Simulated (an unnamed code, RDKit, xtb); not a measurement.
# C3H8F2SSi2: ranking a sample of isomers, part 2 of 3

A sample of isomers of C3H8F2SSi2 is drawn. Aim: find which of them has the lowest free energy at 298.15 K, then its properties. The sample is small against all isomers, and the most stable one of this formula need not be in it.

xtb, the unnamed code and PySCF; isolated molecules.

## 5. Third filter: density-functional geometries

4 candidates are relaxed at B3LYP-D3(BJ)/def2-SVP (chosen among the lowest in one piece, one conformer a pattern). The first, c785a:

input.yaml reads:

```yaml
crystal:
  periodic: [false, false, false]
  atoms:
    - {symbol: C, position_ang: [-1.850604, -1.029860, -3.142807]}
    - {symbol: C, position_ang: [-1.097166, -1.676623, -2.274054]}
    - {symbol: C, position_ang: [-1.175517, -1.492125, -0.791988]}
    - {symbol: F, position_ang: [0.206526, -0.316414, 1.454241]}
    - {symbol: F, position_ang: [0.542774, 0.831714, -0.670237]}
    - {symbol: S, position_ang: [2.139467, -1.779521, -0.435486]}
    - {symbol: Si, position_ang: [0.371684, -0.661612, -0.107071]}
    - {symbol: Si, position_ang: [3.624224, -0.540596, 0.538439]}
    - {symbol: H, position_ang: [-1.757179, -1.185890, -4.203290]}
    - {symbol: H, position_ang: [-2.595921, -0.317247, -2.828550]}
    - {symbol: H, position_ang: [-0.350974, -2.383645, -2.609296]}
    - {symbol: H, position_ang: [-1.301082, -2.465747, -0.314893]}
    - {symbol: H, position_ang: [-2.045063, -0.883924, -0.538232]}
    - {symbol: H, position_ang: [3.244632, -0.409047, 1.937317]}
    - {symbol: H, position_ang: [4.821692, -1.338864, 0.335822]}
    - {symbol: H, position_ang: [3.657227, 0.741284, -0.150341]}
basis:
  gaussian: {orbitals: def2-SVP}
relax: {f_tol: 0.006}
hamiltonian: {xc: {name: B3LYP}, dispersion: d3bj}
scf: {lower_state_search: off}
```

Run with:

```bash
$ dft run input.yaml --threads 4 --pin off --max-ram 7830MiB --events-out events.jsonl --progress --plain --runs-dir runs
```

Output:

```text
Warning: RAYON_NUM_THREADS=4 ignored (pool sized by the plan → 4); use --threads N
The last accepted step is kept in runs//last_step.txt (removed where the run ends without a failure and the disk answers)
Functional definition: B3LYP
  name "B3LYP"
  parameter a0 = 0.2
  parameter ax = 0.72
  parameter ac = 0.81
  exchange = (1 - a0 - ax)*slater_x + ax*b88_x + a0*exact_x
  correlation = (1 - ac)*vwn_rpa_c + ac*lyp_c
these checks for a lower state are left out or cut short: stability, starts, cluster_reference, orbital_swaps, neighbouring_geometries, increment
1729 factors; integrals over basis functions are off by at most 4.1e-4 eV
mean field evaluation 1: about -35247.2500 eV, gradient 6.5e1 eV
mean field evaluation 2: about -35242.3123 eV, gradient 8.4e1 eV
mean field evaluation 4: about -35256.5711 eV, gradient 3.2e0 eV
mean field evaluation 8: about -35256.6188 eV, gradient 1.9e-1 eV
mean field evaluation 16: about -35256.6189 eV, gradient 3.8e-5 eV
mean field -35256.61886063 eV, -1295.6568453334 hartree, gradient 7.2e-6 eV, S^2 0.000000; 0 other end points of the search recorded, 0 dependent functions left out
the calculation of the forces begins
reference -35256.61917669 eV, -1295.6568569484 hartree; 44, 44 occupied and 120, 120 virtual orbitals, 1729 factors
relax step   1: F+E_penalty+E_count = -35257.44302798 eV  Δ(F+E_penalty+E_count) = +0.000e0 eV  max|allowed force component| = 7.693e-1 eV/Å  Δτ_max = 0.0000 Å  (16 SCF iters, accepted)
these checks for a lower state are left out or cut short: stability, starts, cluster_reference, orbital_swaps, neighbouring_geometries, increment
1729 factors; integrals over basis functions are off by at most 4.8e-4 eV
mean field -35256.74352038 eV, -1295.6614264950 hartree, gradient 1.2e-6 eV, S^2 0.000000; 0 other end points of the search recorded, 0 dependent functions left out
the calculation of the forces begins
reference -35256.74383784 eV, -1295.6614381613 hartree; 44, 44 occupied and 120, 120 virtual orbitals, 1729 factors
relax step   2: F+E_penalty+E_count = -35257.56857077 eV  Δ(F+E_penalty+E_count) = -1.255e-1 eV  max|allowed force component| = 3.207e-1 eV/Å  Δτ_max = 0.0965 Å  (19 SCF iters, accepted)
these checks for a lower state are left out or cut short: stability, starts, cluster_reference, orbital_swaps, neighbouring_geometries, increment
1729 factors; integrals over basis functions are off by at most 4.9e-4 eV
mean field evaluation 32: about -35256.7693 eV, gradient 3.0e-6 eV
mean field -35256.76933804 eV, -1295.6623752764 hartree, gradient 2.9e-6 eV, S^2 0.000000; 0 other end points of the search recorded, 0 dependent functions left out
the calculation of the forces begins
reference -35256.76965631 eV, -1295.6623869727 hartree; 44, 44 occupied and 120, 120 virtual orbitals, 1729 factors
relax step   3: F+E_penalty+E_count = -35257.59242753 eV  Δ(F+E_penalty+E_count) = -2.386e-2 eV  max|allowed force component| = 1.541e-1 eV/Å  Δτ_max = 0.0350 Å  (20 SCF iters, accepted)
[... from here on, the SCF cycles and remarks between the steps are left out ...]
relax step   4: F+E_penalty+E_count = -35257.59625725 eV  Δ(F+E_penalty+E_count) = -3.830e-3 eV  max|allowed force component| = 1.029e-1 eV/Å  Δτ_max = 0.0466 Å  (21 SCF iters, accepted)
relax step   5: F+E_penalty+E_count = -35257.59826981 eV  Δ(F+E_penalty+E_count) = -2.013e-3 eV  max|allowed force component| = 6.197e-2 eV/Å  Δτ_max = 0.0247 Å  (20 SCF iters, accepted)
relax step   6: F+E_penalty+E_count = -35257.59860692 eV  Δ(F+E_penalty+E_count) = -3.371e-4 eV  max|allowed force component| = 6.410e-2 eV/Å  Δτ_max = 0.0189 Å  (22 SCF iters, accepted)
relax step   7: F+E_penalty+E_count = -35257.59951341 eV  Δ(F+E_penalty+E_count) = -9.065e-4 eV  max|allowed force component| = 3.591e-2 eV/Å  Δτ_max = 0.0215 Å  (21 SCF iters, accepted)
relax step   8: F+E_penalty+E_count = -35257.60039786 eV  Δ(F+E_penalty+E_count) = -8.844e-4 eV  max|allowed force component| = 2.344e-2 eV/Å  Δτ_max = 0.0372 Å  (21 SCF iters, accepted)
relax step   9: F+E_penalty+E_count = -35257.60208115 eV  Δ(F+E_penalty+E_count) = -1.683e-3 eV  max|allowed force component| = 1.315e-1 eV/Å  Δτ_max = 0.1379 Å  (18 SCF iters, accepted)
relax step  10: F+E_penalty+E_count = -35257.60314190 eV  Δ(F+E_penalty+E_count) = -1.061e-3 eV  max|allowed force component| = 9.287e-2 eV/Å  Δτ_max = 0.0189 Å  (21 SCF iters, accepted)
relax step  11: F+E_penalty+E_count = -35257.60495729 eV  Δ(F+E_penalty+E_count) = -1.815e-3 eV  max|allowed force component| = 6.431e-2 eV/Å  Δτ_max = 0.0505 Å  (19 SCF iters, accepted)
relax step  12: F+E_penalty+E_count = -35257.60641940 eV  Δ(F+E_penalty+E_count) = -1.462e-3 eV  max|allowed force component| = 1.079e-1 eV/Å  Δτ_max = 0.0870 Å  (20 SCF iters, accepted)
relax step  13: F+E_penalty+E_count = -35257.60805733 eV  Δ(F+E_penalty+E_count) = -1.638e-3 eV  max|allowed force component| = 1.699e-1 eV/Å  Δτ_max = 0.0996 Å  (19 SCF iters, accepted)
relax step  14: F+E_penalty+E_count = -35257.61087881 eV  Δ(F+E_penalty+E_count) = -2.821e-3 eV  max|allowed force component| = 1.796e-1 eV/Å  Δτ_max = 0.0754 Å  (20 SCF iters, accepted)
relax step  15: F+E_penalty+E_count = -35257.61287301 eV  Δ(F+E_penalty+E_count) = -1.994e-3 eV  max|allowed force component| = 2.676e-1 eV/Å  Δτ_max = 0.1998 Å  (18 SCF iters, accepted)
relax step  16: F+E_penalty+E_count = -35257.61646733 eV  Δ(F+E_penalty+E_count) = -3.594e-3 eV  max|allowed force component| = 1.995e-1 eV/Å  Δτ_max = 0.0410 Å  (20 SCF iters, accepted)
relax step  17: F+E_penalty+E_count = -35257.62142788 eV  Δ(F+E_penalty+E_count) = -4.961e-3 eV  max|allowed force component| = 9.994e-2 eV/Å  Δτ_max = 0.0838 Å  (19 SCF iters, accepted)
relax step  18: F+E_penalty+E_count = -35257.62455172 eV  Δ(F+E_penalty+E_count) = -3.124e-3 eV  max|allowed force component| = 8.102e-2 eV/Å  Δτ_max = 0.0689 Å  (20 SCF iters, accepted)
relax step  19: F+E_penalty+E_count = -35257.62638006 eV  Δ(F+E_penalty+E_count) = -1.828e-3 eV  max|allowed force component| = 1.066e-1 eV/Å  Δτ_max = 0.1007 Å  (19 SCF iters, accepted)
relax step  20: F+E_penalty+E_count = -35257.62773487 eV  Δ(F+E_penalty+E_count) = -1.355e-3 eV  max|allowed force component| = 1.095e-1 eV/Å  Δτ_max = 0.0706 Å  (20 SCF iters, accepted)
relax step  21: F+E_penalty+E_count = -35257.62886184 eV  Δ(F+E_penalty+E_count) = -1.127e-3 eV  max|allowed force component| = 5.901e-2 eV/Å  Δτ_max = 0.0402 Å  (21 SCF iters, accepted)
relax step  22: F+E_penalty+E_count = -35257.62979927 eV  Δ(F+E_penalty+E_count) = -9.374e-4 eV  max|allowed force component| = 6.262e-2 eV/Å  Δτ_max = 0.0500 Å  (20 SCF iters, accepted)
relax step  23: F+E_penalty+E_count = -35257.63049355 eV  Δ(F+E_penalty+E_count) = -6.943e-4 eV  max|allowed force component| = 3.157e-2 eV/Å  Δτ_max = 0.0630 Å  (20 SCF iters, accepted)
relax step  24: F+E_penalty+E_count = -35257.63066404 eV  Δ(F+E_penalty+E_count) = -1.705e-4 eV  max|allowed force component| = 4.757e-2 eV/Å  Δτ_max = 0.0764 Å  (20 SCF iters, accepted)
relax step  25: F+E_penalty+E_count = -35257.63094941 eV  Δ(F+E_penalty+E_count) = -2.854e-4 eV  max|allowed force component| = 3.451e-2 eV/Å  Δτ_max = 0.0077 Å  (14 SCF iters, accepted)
relax step  26: F+E_penalty+E_count = -35257.63108779 eV  Δ(F+E_penalty+E_count) = -1.384e-4 eV  max|allowed force component| = 2.200e-2 eV/Å  Δτ_max = 0.0081 Å  (14 SCF iters, accepted)
relax step  27: F+E_penalty+E_count = -35257.63128088 eV  Δ(F+E_penalty+E_count) = -1.931e-4 eV  max|allowed force component| = 1.357e-2 eV/Å  Δτ_max = 0.0259 Å  (20 SCF iters, accepted)
relax step  28: F+E_penalty+E_count = -35257.63142870 eV  Δ(F+E_penalty+E_count) = -1.478e-4 eV  max|allowed force component| = 1.942e-2 eV/Å  Δτ_max = 0.0459 Å  (19 SCF iters, accepted)
relax step  29: F+E_penalty+E_count = -35257.63151750 eV  Δ(F+E_penalty+E_count) = -8.879e-5 eV  max|allowed force component| = 2.639e-2 eV/Å  Δτ_max = 0.0363 Å  (20 SCF iters, accepted)
relax step  30: F+E_penalty+E_count = -35257.63159822 eV  Δ(F+E_penalty+E_count) = -8.072e-5 eV  max|allowed force component| = 2.362e-2 eV/Å  Δτ_max = 0.0215 Å  (20 SCF iters, accepted)
relax step  31: F+E_penalty+E_count = -35257.63172851 eV  Δ(F+E_penalty+E_count) = -1.303e-4 eV  max|allowed force component| = 1.496e-2 eV/Å  Δτ_max = 0.0378 Å  (19 SCF iters, accepted)
relax step  32: F+E_penalty+E_count = -35257.63179232 eV  Δ(F+E_penalty+E_count) = -6.382e-5 eV  max|allowed force component| = 1.728e-2 eV/Å  Δτ_max = 0.0265 Å  (20 SCF iters, accepted)
relax step  33: F+E_penalty+E_count = -35257.63181496 eV  Δ(F+E_penalty+E_count) = -2.263e-5 eV  max|allowed force component| = 2.353e-2 eV/Å  Δτ_max = 0.0409 Å  (19 SCF iters, accepted)
relax step  34: F+E_penalty+E_count = -35257.63181819 eV  Δ(F+E_penalty+E_count) = -3.232e-6 eV  max|allowed force component| = 2.651e-2 eV/Å  Δτ_max = 0.0121 Å  (14 SCF iters, accepted)
relax step  35: F+E_penalty+E_count = -35257.63189103 eV  Δ(F+E_penalty+E_count) = -7.284e-5 eV  max|allowed force component| = 8.009e-3 eV/Å  Δτ_max = 0.0163 Å  (14 SCF iters, accepted)
these checks for a lower state are left out or cut short: stability, starts, cluster_reference, orbital_swaps, neighbouring_geometries, increment
1729 factors; integrals over basis functions are off by at most 4.1e-4 eV
mean field evaluation 256: about -35256.7984 eV, gradient 3.7e-6 eV
mean field -35256.79844550 eV, -1295.6634449559 hartree, gradient 9.7e-7 eV, S^2 0.000000; 0 other end points of the search recorded, 0 dependent functions left out
the calculation of the forces begins
reference -35256.79876023 eV, -1295.6634565219 hartree; 44, 44 occupied and 120, 120 virtual orbitals, 1729 factors
relax step  36: F+E_penalty+E_count = -35257.63189595 eV  Δ(F+E_penalty+E_count) = -4.921e-6 eV  max|allowed force component| = 5.689e-3 eV/Å  Δτ_max = 0.0008 Å  (13 SCF iters, accepted)
Total energy: -35257.63221068 eV, -1295.6940852609 hartree
Atom 0 at    -1.285389    -0.769532    -3.090278 Å, force     0.001083    -0.003361     0.004981 eV/Å
Atom 1 at    -0.901242    -1.642619    -2.154879 Å, force    -0.003463     0.005689    -0.004620 eV/Å
Atom 2 at    -1.277322    -1.569825    -0.701431 Å, force     0.002074     0.000781     0.000753 eV/Å
Atom 3 at    -0.332282    -0.902616     1.895656 Å, force     0.001980     0.000247    -0.004799 eV/Å
Atom 4 at     0.463916     0.611837    -0.028481 Å, force    -0.000690    -0.003117     0.000267 eV/Å
Atom 5 at     1.904584    -2.075292     0.099439 Å, force     0.003401     0.002297     0.000019 eV/Å
Atom 6 at     0.126862    -0.933814     0.341902 Å, force    -0.004528     0.002841     0.003286 eV/Å
Atom 7 at     3.376408    -0.469596     0.034369 Å, force    -0.002860    -0.001724    -0.002707 eV/Å
Atom 8 at    -0.950621    -0.864130    -4.126291 Å, force     0.000604    -0.000360     0.000207 eV/Å
Atom 9 at    -1.947593     0.070370    -2.855571 Å, force     0.001570    -0.001903     0.000775 eV/Å
Atom 10 at    -0.224563    -2.459210    -2.431714 Å, force     0.000172     0.000152    -0.000299 eV/Å
Atom 11 at    -1.559460    -2.562054    -0.306966 Å, force     0.000071    -0.000555    -0.000638 eV/Å
Atom 12 at    -2.136693    -0.897137    -0.537673 Å, force     0.000280     0.000035     0.000183 eV/Å
Atom 13 at     3.262175     0.402645     1.231690 Å, force     0.000444     0.000047     0.000386 eV/Å
Atom 14 at     4.682384    -1.179874     0.037377 Å, force    -0.000846     0.000671     0.000027 eV/Å
Atom 15 at     3.233555     0.332731    -1.207574 Å, force     0.000707    -0.001741     0.002177 eV/Å
Dipole moment:    -0.038486    -0.061157    -0.258469 e Å
Checks for a lower state left out: stability, starts, cluster_reference, orbital_swaps, neighbouring_geometries, increment
```

It took 2 min on 4 threads of Arm Neoverse V1, shared host; peak memory 0.48 GiB.

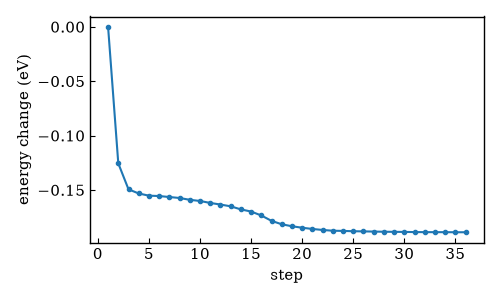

Energy along the run, all evaluated steps.

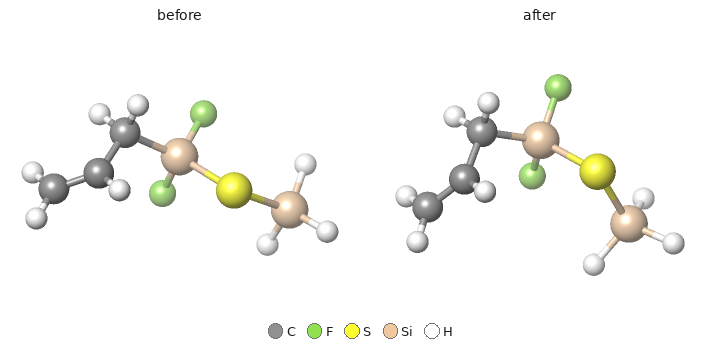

Before and after, at one scale.

After the run. Bond lengths: C1–C2 1.336 Å, C2–C3 1.503 Å, C3–Si7 1.861 Å, F4–Si7 1.620 Å, F5–Si7 1.625 Å, S6–Si7 2.127 Å, S6–Si8 2.179 Å, C1–H9 1.093 Å, C1–H10 1.095 Å, C2–H11 1.096 Å, C3–H12 1.104 Å, C3–H13 1.104 Å, Si8–H14 1.486 Å, Si8–H15 1.487 Å, Si8–H16 1.485 Å. Some angles: C1–C2–C3 125.0°, C2–C3–Si7 111.7°, C3–Si7–F4 109.3°, C3–Si7–F5 110.7°, C3–Si7–S6 112.5°, F4–Si7–F5 105.0°, F4–Si7–S6 110.9°, F5–Si7–S6 108.1°, Si7–S6–Si8 99.9°, C1–C2–H11 119.2°.

(Continued in part 3 of 3.)
